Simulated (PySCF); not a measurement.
## Electronic structure of C3H6BF (SMILES C=C(F)BC) in real space

The calculation's input:

```
{"job": {"kind": "uv", "xc": "CAM-B3LYP", "basis": "def2-SVPD", "nstates": 8, "ntriplets": 3}, "charge": 0, "multiplicity": 1}
C      2.136411     0.092991    -0.081434
C      0.866220     0.106864     0.322739
F      0.661827     0.389386     1.644428
B     -0.390334    -0.168845    -0.548718
C     -1.817507    -0.091721     0.088533
H      2.953947     0.290900     0.592769
H      2.375283    -0.121151    -1.105861
H     -0.224835    -0.401624    -1.683116
H     -2.561116    -0.703333    -0.416414
H     -1.828471    -0.331614     1.149580
H     -2.166000     0.940816     0.011532
```

Launched as:

```sh
OMP_NUM_THREADS=1 python probes_run.py task.json out
```

Geometry: GFN2-xTB.

Computed with CAM-B3LYP/def2-SVPD, SCF density, gas phase in PySCF.

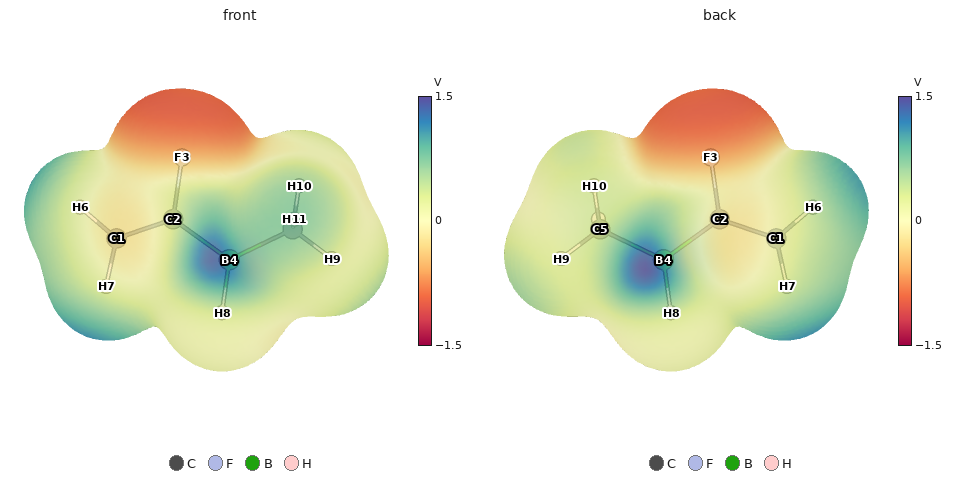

Figure 1. The molecular electrostatic potential painted on the density surface at 0.002 e/bohr³, seen from the front and from behind; the colour scale runs from red (negative) to blue (positive).

Question: Which sites attract a positive test charge, and which a negative one?

Answer: A positive charge is drawn to the negative regions and a negative charge to the positive ones. The most negative region (about −1.0 V) lies over F3, the most positive (about +1.4 V) over B4.

Question: What dipole moment does the calculation give?

Answer: Its dipole moment is 1.28 D.

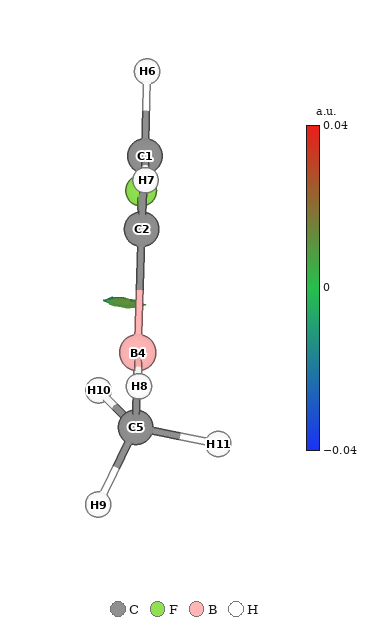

Figure 2. Non-covalent interaction (NCI) plot: the surface where the reduced density gradient is 0.5, for densities under 0.05 a.u., coloured by sign(λ₂)ρ; seen at an oblique angle.

Question: Which non-covalent interactions does the plot reveal?

Answer: Near H10, F3 and C5: mostly steric crowding (olive to red).

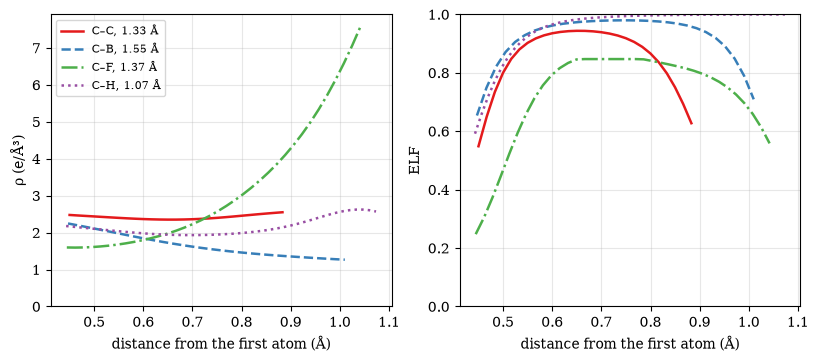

Figure 3. Total electron density and electron localisation function along straight lines between neighbouring atoms. The curves leave out the atomic cores.

Question: What can be read from the curves?

Answer: C–C (1.33 Å): the density is about 2.4 e/Å³ at the midpoint; the ELF peaks at about 0.95 between the atoms (a multiple bond).
C–B (1.55 Å): ρ at the midpoint is about 1.5 e/Å³; the ELF peaks at about 1 between the atoms (a shared electron pair).
C–F (1.37 Å): ρ at the midpoint is about 2.1 e/Å³, with its minimum of 1.6 e/Å³ about 0.5 Å from C; the ELF peaks at about 0.85 between the atoms: a polar covalent bond.
C–H (1.07 Å): ρ at the midpoint is about 2.1 e/Å³; the ELF climbs to about 1 towards the hydrogen, as it does in any bond to H (an ordinary covalent bond to hydrogen).

The TDDFT CAM-B3LYP/def2-SVPD run behind this (11 atoms in its input) took 32 s (wall time) on one thread of Arm Neoverse N1, with a peak memory of 0.62 GiB. The host was shared with other jobs, which can slow a run.
